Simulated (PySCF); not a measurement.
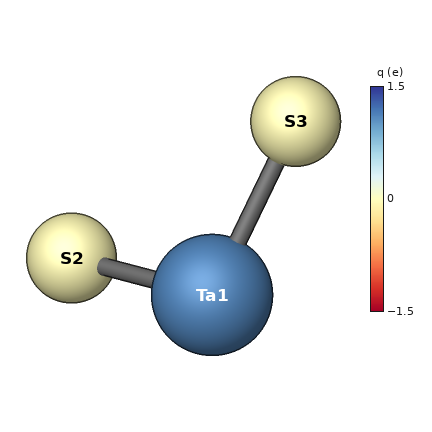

Atoms are coloured by their Mulliken charges. The species has charge +1 and is a spin singlet. The computed structure is the end point of a PBE0/def2-TZVP with core potentials optimisation. Method: RKS-based PBE0, Ta def2-TZVP with ECP60, S def2-TZVP; scalar-relativistic core potentials; density fitting (PySCF 2.14.0).

Give the Mulliken charges atom by atom.

```json
{"atom": "Ta1", "value (e)": "1.09"}
{"atom": "S2", "value (e)": "−0.05"}
{"atom": "S3", "value (e)": "−0.05"}
```

Mulliken values depend strongly on the basis set and can even reverse the polarity of a bond. The search tried a few shapes and spins; others may lie lower.

Cost: the PySCF run behind this (3 atoms in its input) needed 1.9 min (wall time) on 2 threads (processor not recorded).
